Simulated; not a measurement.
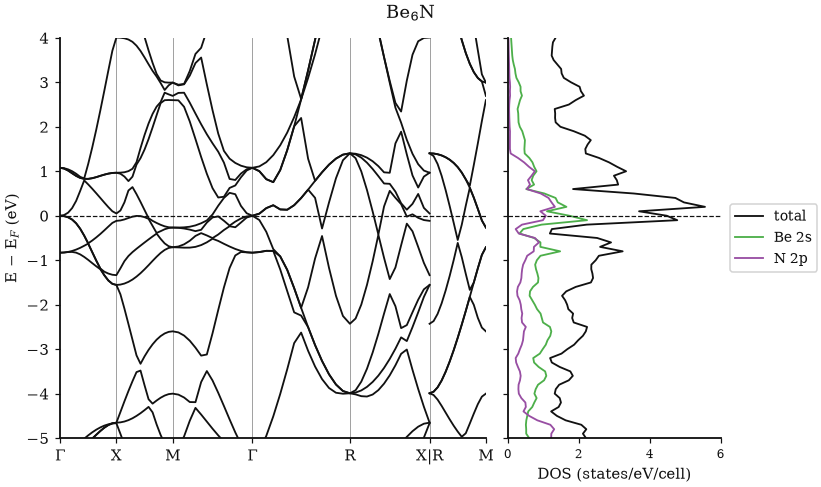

Band structure and density of states. Energies are counted from the Fermi level. The partial curves are projected on Löwdin-orthogonalised atomic shells; they sum to less than the total at higher energies, where shells without a projector contribute.

What lattice type does the k path imply?

A simple cubic lattice: the path Γ–X–M–Γ–R–X|R–M runs through the special points of its Brillouin zone.

This input was run:

```
crystal:
  lattice:
    - [4.1226506622, 0.0, 0.0]
    - [0.0, 4.1226506622, 0.0]
    - [0.0, 0.0, 4.1226506622]
  atoms:
    - { symbol: Be, position: [0.5, 0.0, 0.0] }
    - { symbol: Be, position: [0.0, 0.5, 0.0] }
    - { symbol: Be, position: [0.0, 0.0, 0.5] }
    - { symbol: Be, position: [0.0, 0.5, 0.5] }
    - { symbol: Be, position: [0.5, 0.0, 0.5] }
    - { symbol: Be, position: [0.5, 0.5, 0.0] }
    - { symbol: "N", position: [0.5, 0.5, 0.5] }
basis:
  ecutwfc: 420
kpoints:
  mp_grid: { grid: [10, 10, 10] }
  band_path:
    path:
      - [[0.0, 0.0, 0.0], [0.0, 0.5, 0.0], [0.5, 0.5, 0.0], [0.0, 0.0, 0.0], [0.5, 0.5, 0.5], [0.0, 0.5, 0.0]]
      - [[0.5, 0.5, 0.5], [0.5, 0.5, 0.0]]
    npoints: 14
hamiltonian:
  xc: pbe
scf:
  occupations: { method: gaussian, width: 0.1 }
  n_extra_bands: 17
output:
  forces: true
  stress: true
  eigenvalues: true
  populations: true
  dos: { projected: true, de: 0.02, nscf_kmesh: { grid: [12, 12, 12] } }
  bader: true
  write_density: true
  write_potential: true
  elf: true
  volumetric_format: npy
```

Run as:
```bash
dft run input.yaml --threads 1 --pin off --max-ram 2560MiB --backend cpu --events-out ev --progress --plain --runs-dir out
```

Does this material conduct, going by its bands?

A metal: bands cross the Fermi level along this path.

What is the density of states at the Fermi level?

The density of states at the Fermi level isn't well fixed here: it changes fast, and within 0.3 eV it runs from 1.2 to 5.6 per eV and cell.

The structure is an invented one, so it need not be a known or stable phase. The electron count is odd and the run has no spin polarisation, so a magnetic state may lie lower.

Time and hardware: the PBE single point behind this (7 atoms in its input) took 1.8 min (wall time) on one thread of Intel Xeon at 2.6 GHz (Ice Lake), with a peak memory of 0.43 GiB. The host was shared, and the program was a development build.
